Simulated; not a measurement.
# What other settings do to the phonons of Ca3SiS (model cell, started as antiperovskite)

Wanted: the effect of changed and faulty phonon settings on Ca3SiS (model cell, started as antiperovskite).

Calculated with an electronic-structure code; DFT PBEsol, scalar-relativistic, plane waves, PAW; PAW set soft_1.

The structure was built from a prototype and need not be the compound's stable phase.

### 1. Set-up

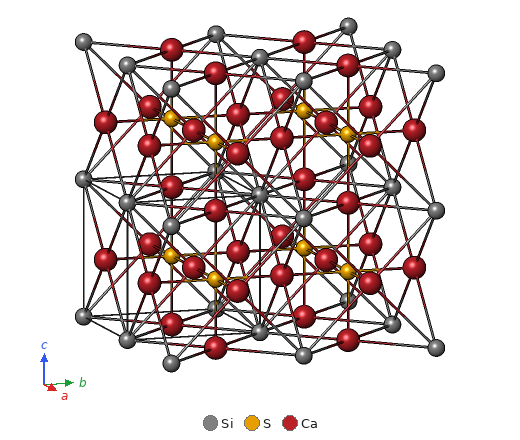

Start, viewed slightly off an axis; silicon grey, sulfur orange, calcium red. 2×2×2 cells are drawn. Some periodic images of atoms are drawn too.

### 2. Modes at Γ

The cell comes from relaxations at this level that are not shown. The zone centre comes first: it holds the modes that light can see, as far as symmetry allows. No field response is asked, and the gap on the mesh is small against the smearing.

The input, input.yaml:

```yaml
crystal:
  lattice:
    - [5.1680341995, 0.0, 0.0]
    - [0.0, 5.1680341995, 0.0]
    - [0.0, 0.0, 5.1680341995]
  atoms:
    - { symbol: Si, position: [0.0, 0.0, 0.0] }
    - { symbol: S, position: [0.5, 0.5, 0.5] }
    - { symbol: Ca, position: [0.5, 0.5, 0.0] }
    - { symbol: Ca, position: [0.5, 0.0, 0.5] }
    - { symbol: Ca, position: [0.0, 0.5, 0.5] }
kpoints:
  mp_grid: { grid: [8, 8, 8] }
hamiltonian:
  xc: pbesol
  pseudopotentials: { kind: paw, paw: { folder: soft_1 }, xc_functional: pbe }
scf:
  occupations: { method: methfessel_paxton, width: 0.2 }
output:
  eigenvalues: true
phonons:
  method: dfpt
```

The run is started by

```bash
dft run input.yaml --threads 8 --pin off --max-ram 16384MiB --backend cpu --events-out ev --progress --plain --runs-dir out
```

Numbers of over 12 decimals in the logs are rounded to 6 here.

The program printed:

```text
zone centre: on kpoints.mp_grid the ground state, and the responses unless they are solved on pairs of k-points, stand on 125 of the mesh's 512 k-points, reduced under 8 symmetry operations, with k and −k counted as one. Each operation leaves every solved displacement unchanged or reverses it
Engine: dft, aarch64-unknown-linux-gnu
Pseudopotentials: kind: paw
Pseudopotential: Si, paw, valence charge 4, recommended cutoff 420 eV (normal), soft_1/Si.paw
Pseudopotential: S, paw, valence charge 6, recommended cutoff 420 eV (normal), soft_1/S.paw
Pseudopotential: Ca, paw, valence charge 10, recommended cutoff 420 eV (normal), soft_1/Ca.paw
Functional definition: PBEsol
  exchange = pbesol_x
  correlation = pbesol_c
Crystal: 5 atoms, lattice volume = 138.031 Å³
Basis set: ecut = 420 eV, 2721 PW (Γ), exchange–correlation on 72×72×72 points (8 copies of the dense FFT grid, shifted against one another)
Bands: 25, of which v1, the nominal top of the filled ones, is band 20 counted from 1 (19 counted from 0)
Symmetry: 48 space group operations
k-points: 125 of 512 (irreducible under 8 space group operations)
Non-local potential: Si, projectors of the file, l = 0: 2, l = 1: 2, l = 2: 1
Non-local potential: S, projectors of the file, l = 0: 2, l = 1: 2, l = 2: 1
Non-local potential: Ca, projectors of the file, l = 0: 3, l = 1: 2, l = 2: 2
PAW form: soft (Blöchl's): semilocal exchange-correlation on the pseudo side does not see the compensation charge
PAW frozen core: Si, regenerated for the run's functional, and the local potential with it (the file was generated under x = pbe(κ = 0.804, μ = 0.219515), c = pbe(β = 0.066725))
PAW frozen core: S, regenerated for the run's functional, and the local potential with it (the file was generated under x = pbe(κ = 0.804, μ = 0.219515), c = pbe(β = 0.066725))
PAW frozen core: Ca, regenerated for the run's functional, and the local potential with it (the file was generated under x = pbe(κ = 0.804, μ = 0.219515), c = pbe(β = 0.066725))
PAW one-centre angular grid: Si, 110 points (default); XC on 64 Gauss nodes
PAW one-centre angular grid: S, 110 points (default); XC on 64 Gauss nodes
PAW one-centre angular grid: Ca, 110 points (default); XC on 64 Gauss nodes
Initial density: superposition of atomic densities (chi_scale 0.1, normalization cell, long waves kept (reshape's long-wave potential 0.00 eV rms))
Initial wavefunctions: pseudopotential atomic-orbital guess
Functional: x = pbesol(κ = 0.804, μ = 0.123457), c = pbesol(β = 0.046)
SCF iter   1: F=—  HF=-6892.203192 eV  |F-HF|=—  |Δ(HF+E_count)|=         —  Δρ=2.50e-2  dr2=1.08e0  ethr=3.10e-3  ⟨swp⟩=9.4  Hψ=39153  notcnv=0
automatic band count: the SCF goes on with 30 bands, as 25 were too few: the levels above may hold too much charge
preconditioner: auto → Kerker (q_TF=auto, 2.219 Å⁻¹)  [metal: Δε(μ)=0.033 eV  Ē_g=5.440 eV  σ=0.200 eV  W_gap=0.14  n_scr=26 (ndim 8)  ℏωp=11.8 eV  f_vac=0.000  D(μ)=0.35/eV (n_scr^D=0)]
SCF iter   2: F=—  HF=-6891.934668 eV  |F-HF|=—  |Δ(HF+E_count)|=   2.69e-1  S|Δr|=    0.00e0  Δρ=1.33e-2  dr2=3.14e-1  ethr=2.71e-3  ⟨swp⟩=2.8  Hψ=6861  notcnv=0  defer=383
SCF iter   3: F=—  HF=-6891.887260 eV  |F-HF|=—  |Δ(HF+E_count)|=   4.74e-2  S|Δr|=    0.00e0  Δρ=4.06e-3  dr2=3.50e-2  ethr=7.84e-4  ⟨swp⟩=3.0  Hψ=6661  notcnv=0  defer=383
SCF iter   4: F=—  HF=-6891.888584 eV  |F-HF|=—  |Δ(HF+E_count)|=   1.32e-3  S|Δr|=    0.00e0  Δρ=5.86e-4  dr2=9.55e-4  ethr=8.76e-5  ⟨swp⟩=2.1  Hψ=4232  notcnv=0  defer=383
SCF iter   5: F=—  HF=-6891.888533 eV  |F-HF|=—  |Δ(HF+E_count)|=   5.07e-5  S|Δr|=    0.00e0  Δρ=1.85e-4  dr2=8.25e-5  ethr=2.39e-6  ⟨swp⟩=2.4  Hψ=5419  notcnv=0  defer=383
SCF iter   6: F=—  HF=-6891.888513 eV  |F-HF|=—  |Δ(HF+E_count)|=   2.04e-5  S|Δr|=    0.00e0  Δρ=4.73e-5  dr2=8.48e-6  ethr=2.06e-7  ⟨swp⟩=2.0  Hψ=3846  notcnv=0  defer=383
SCF iter   7: F=—  HF=-6891.888511 eV  |F-HF|=—  |Δ(HF+E_count)|=   1.38e-6  S|Δr|=    0.00e0  Δρ=1.53e-5  dr2=3.38e-7  ethr=2.12e-8  ⟨swp⟩=2.0  Hψ=4270  notcnv=0  defer=383
SCF iter   8: F=—  HF=-6891.888510 eV  |F-HF|=—  |Δ(HF+E_count)|=   1.43e-6  S|Δr|=    0.00e0  Δρ=3.09e-6  dr2=1.29e-8  ethr=8.45e-10  ⟨swp⟩=2.7  Hψ=5609  notcnv=0  defer=383
SCF iter   9: F=—  HF=-6891.888510 eV  |F-HF|=—  |Δ(HF+E_count)|=   1.80e-9  S|Δr|=    0.00e0  Δρ=6.64e-7  dr2=8.56e-10  ethr=3.22e-11  ⟨swp⟩=2.4  Hψ=5054  notcnv=0  defer=383
SCF iter  10: F=—  HF=-6891.888510 eV  |F-HF|=—  |Δ(HF+E_count)|=  1.72e-10  S|Δr|=    0.00e0  Δρ=1.66e-7  dr2=4.14e-11  ethr=2.14e-12  ⟨swp⟩=1.9  Hψ=3764  notcnv=0  defer=383
SCF iter  11: F=-6891.888510 eV  HF=-6891.888510 eV  |F-HF|=3.64e-12  |Δ(HF+E_count)|=  1.00e-11  S|Δr|=    0.00e0  Δρ=2.42e-8  dr2=8.03e-13  ethr=1.00e-12  ⟨swp⟩=13.8  Hψ=20894  notcnv=0
SCF 1 converged in 11 iterations: F = -6891.888510 eV  dr2 = 8.03e-13
  greatest PAW one-centre occupation: 0.995 electrons in one spin orbital (limit 2), on the Ca atom at site 4 (counted from 0), in its partial waves of l = 0
DFPT response loops at Γ: preconditioner auto → Kerker (q_TF=auto, 2.219 Å⁻¹) (partly filled bands, converged f_vac=0.000); β = 1.00, the filter's whole step (`scf.mixing.beta` (0.50) is not read by the response loops under this deck's `scf.mixing.preconditioner`; to damp them name `kerker` or `kerker_dos`, under which they read `scf.mixing.beta`, and type it under 1.00, their step now; both keys bind the ground state too); Broyden in place of MSR1
SCF converged after 11 iterations
Stability not checked: this state was not tested for a lower state beside it, because cold or Methfessel-Paxton smearing, or corrected tetrahedra, fill the levels in a way that the test cannot read (fill_not_monotonic; see scf.lower_state_search)
Free energy (F): -6891.888510 eV
Harris-Foulkes:  -6891.888510 eV  (|F-HF|=3.64e-12)
Internal energy: -6891.892730 eV  (E = F + TS)
E sigma→0 (E₀):  -6891.889565 eV
Entropy (-TS):   0.004220 eV (0.844 meV/atom)
Fermi energy:    6.873429 eV
Step filling:    the computed levels leave a gap of 0.0252 eV = 0.1 smearing widths at the electron count; against every level under it full and every level over it empty, smearing changes F+E_penalty+E_count by +0.958 meV and its σ→0 estimate by -0.097 meV
--- Per-component energies (eV) ---
  E_band       = -464.201968
  E_kinetic    = 908.805540
  E_local      = -2753.553036  (includes V_loc(G=0)·N_el)
  E_nonlocal   = 329.847952
  E_hartree    = 941.327427
  E_xc         = -523.317746
  E_vxc        = -603.869661  (∫ρ·V_xc dr)
  E_paw        = -3620.647934  (= ΣΔE_a)
  E_vpaw       = -228.087646  (= ΣTr[D̂ρ^β])
  E_aug_tail   = 0.000024  (compensation charges beyond the density's cutoff)
  E_ewald      = -2174.804850
  E_core_change = 0.449893  (= ΣΔE_core)
  E_smearing   = 0.004220  (= −TS)
  E_closure    = -0.000000  (closes the sum)
  Σ components = -6891.888510   (vs F -6891.888510, Δ=0.00e0)
--- Band table (eV; the first three rows and the last of 125) ---
  k-point 0: bands = [... 16 lower, 2.5066, 6.8594, 6.8594, 6.8594, 6.8846, 6.8846, 6.8846, 6.9484, ... 6 higher]
  k-point 1: bands = [... 16 lower, 2.4859, 5.9949, 6.4739, 6.4739, 6.9199, 7.0458, 7.2626, 7.3910, ... 6 higher]
  k-point 2: bands = [... 16 lower, 2.4371, 5.1399, 6.1973, 6.1973, 7.0123, 7.3192, 7.6046, 8.0050, ... 6 higher]
  k-point 124: bands = [... 16 lower, 0.9970, 5.3723, 5.3723, 5.3723, 7.9578, 7.9578, 7.9578, 9.1383, ... 6 higher]
--- Phonons (Γ-DFPT): 4 representative perturbations + reference, on 125 of 512 k-points (Σ response iterations 12) ---
  k mesh reduced under 8 symmetry operations, with k and −k counted as one. Each operation leaves every solved displacement unchanged or reverses it
  ASR residual: 1.705e-4 → 0.000e0 eV/Å²; symmetrization residual: 1.133e-5 eV/Å²
  ASR residual per site (eV/Å²): 6.45e-6 1.70e-4 1.02e-5 1.02e-5 1.02e-5
  Γ frequencies (cm⁻¹): -78.83 -78.83 -78.83 0.00 0.00 0.00 42.08 42.08 42.08 154.75 154.75 154.75 401.04 401.04 401.04
  non-analytic LO–TO correction: not included (Born effective charges unavailable; polar crystals: no LO–TO splitting at Γ)
```

Elapsed: 25 s, on 8 threads of Arm Neoverse V2, shared host; peak memory 1.7 GiB.

This step gave:

```
volume per atom                                         : 27.61 Å³
gap on the k-mesh                                       : 0.02521 eV
sum-rule residual before enforcement                    : 1.70e-4 eV/Å²
point group                                             : m-3m
highest optical mode at the zone centre (no LO-TO term) : 401.0 cm⁻¹
lowest optical zone-centre mode                         : -78.83 cm⁻¹
```

Patterns of degenerate modes are one choice out of their space. The modes at Γ (shares of kinetic energy by element, %) (negative means imaginary):

| mode | frequency (cm⁻¹) | symmetry | Si % | S % | Ca % |
| --- | --- | --- | --- | --- | --- |
| 1 | -78.8 | T1u | 61 | 2 | 37 |
| 2 | -78.8 | T1u | 61 | 2 | 37 |
| 3 | -78.8 | T1u | 61 | 2 | 37 |
| 4 | 0.0 | acoustic | 16 | 18 | 67 |
| 5 | 0.0 | acoustic | 16 | 18 | 67 |
| 6 | 0.0 | acoustic | 16 | 18 | 67 |
| 7 | 42.1 | T2u | 0 | 0 | 100 |
| 8 | 42.1 | T2u | 0 | 0 | 100 |
| 9 | 42.1 | T2u | 0 | 0 | 100 |
| 10 | 154.8 | T1u | 24 | 31 | 45 |
| 11 | 154.8 | T1u | 24 | 31 | 45 |
| 12 | 154.8 | T1u | 24 | 31 | 45 |
| 13 | 401.0 | T1u | 0 | 49 | 51 |
| 14 | 401.0 | T1u | 0 | 49 | 51 |
| 15 | 401.0 | T1u | 0 | 49 | 51 |

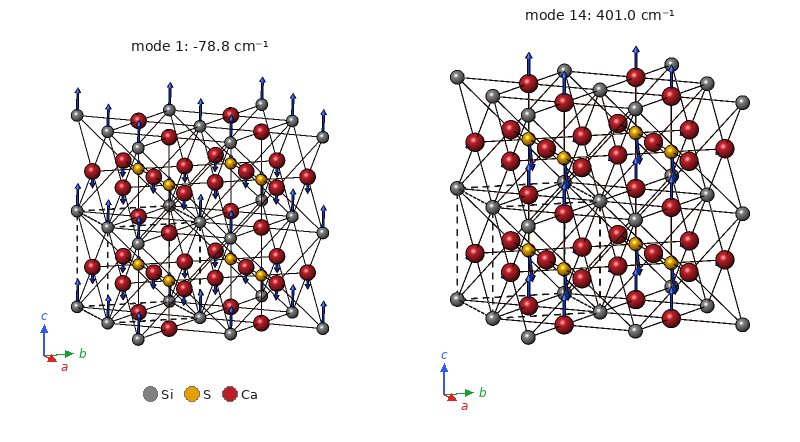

Displacement patterns of modes 1 and 14 at Γ; arrows are exaggerated. 2×2×2 cells are drawn. Some periodic images of atoms are drawn too.

Before it was imposed, the acoustic sum rule was missed by 1.7e-4 eV/Å². Small misses are needed for a sound result but don't prove that mesh and cutoff are converged. The lowest optical mode is imaginary, 78.8i cm⁻¹, so the energy falls along it.

(Part 1 of 2 ends here.)

[Logs are printed without paths, hosts, clocks, repeated set-up lines and the standing remarks that a program may print on its own settings, such as how far it seeks lower states.]

[Hosts, paths, dates, database ids (printed as entryN), source tags and the programs' standing remarks are cut or masked in the printed files.]
